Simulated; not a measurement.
Consider CH2AlFSn.

Input

```
crystal:
  periodic: [false, false, false]
  atoms:
    - {symbol: C, position_ang: [-0.886243, -0.125950, -0.144327]}
    - {symbol: Al, position_ang: [0.977769, 0.035443, 0.169831]}
    - {symbol: F, position_ang: [2.107701, 0.038171, -1.062485]}
    - {symbol: Sn, position_ang: [-2.103833, -0.112967, 1.433954]}
    - {symbol: H, position_ang: [-1.259304, -0.222875, -1.176993]}
    - {symbol: H, position_ang: [1.557248, 0.177379, 1.641608]}
basis:
  gaussian:
    orbitals: def2-TZVPD
total_charge: 0
hamiltonian:
  xc: pbe0
output: {forces: true, orbitals: {seedname: orbitals}}
```

Run with:

```sh
dft run input.yaml --threads 2 --pin off --max-ram 4350MiB --events-out events.jsonl --progress --plain --runs-dir runs
```

Geometry: PBE0-D3(BJ)/def2-SVP; core potentials replace the inner electrons of Sn.

Level of theory: isolated molecule in a Gaussian basis; Kohn-Sham density functional theory, functional PBE0.

**What can the converged electron density and electron localisation function tell about the bonding?**

Al–F (1.67 Å): ρ at the midpoint is about 0.86 e/Å³; the ELF peaks at about 0.85 in the valence shell of F, 0.6 Å from its nucleus, and is about 0.40 at the midpoint.
C–Al (1.90 Å): ρ at the midpoint is about 0.73 e/Å³; the ELF peaks at about 0.95 between the atoms, as expected for a polar covalent bond.
C–Sn (1.99 Å): the density is about 0.9 e/Å³ at the midpoint; the ELF peaks at about 0.85 in the valence shell of C, 0.6 Å from its nucleus, and drops to about 0.20 between the two atoms.
C–H (1.10 Å): the density is about 1.9 e/Å³ at the midpoint; the ELF climbs to about 1 towards the hydrogen, as it does in any bond to H (a covalent bond by its length).

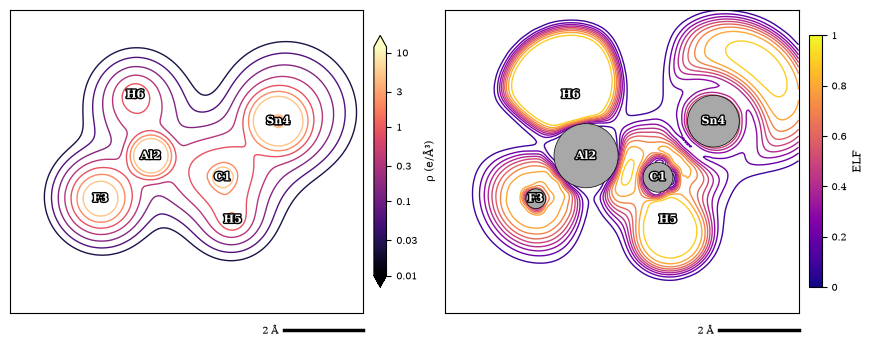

Computed electron density and electron localisation function on the molecular plane, in this order. Grey discs cover the atomic cores in the ELF map. 

Time and hardware: the run behind this (6 atoms in its input) took 3.3 s of wall time on 2 threads of Intel Xeon 6975P-C (Granite Rapids). The host was shared, so the time is rough. The program was a development build.
